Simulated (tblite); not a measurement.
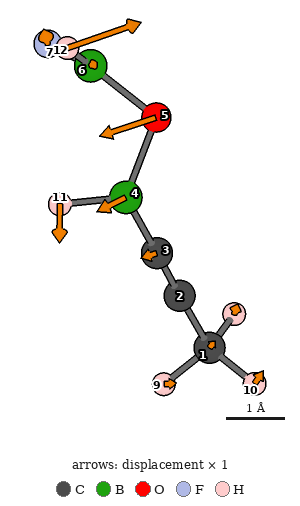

This is a relaxation of C$_{3}$H$_{5}$B$_{2}$FO. The starting structure is drawn; orange arrows show the displacements, at their true length. The two geometries are superimposed by the best rigid fit.

Style: ball-and-stick. Shown from a free direction.

Theory: GFN2-xTB geometry optimisation, gas phase in tblite 0.8.0. 

Which element moves most?

Hydrogen: up to 1.53 Å, against 1.06 Å for oxygen.

What did the optimiser do to the structure, and how much energy did it gain?

The largest move after the best rigid fit is that of an H atom, 1.53 Å. By element the largest moves are H 1.53 Å, O 1.06 Å, B 0.59 Å, F 0.43 Å, C 0.31 Å. Near-neighbour distances that change, for instance: B–O 1.488 → 1.316 Å, B–O 1.452 → 1.294 Å, B–F 1.467 → 1.341 Å, C–H 1.127 → 1.090 Å. Among the angles between lasting bonds that change: B–O–B 107.2° → 175.7°, O–B–H 116.5° → 124.2°, C–B–O 115.1° → 120.7°. The energy falls by 1.945 eV in 93 geometry steps. The run took 0.69 s on 1 thread of Arm Neoverse N1 (shared host).
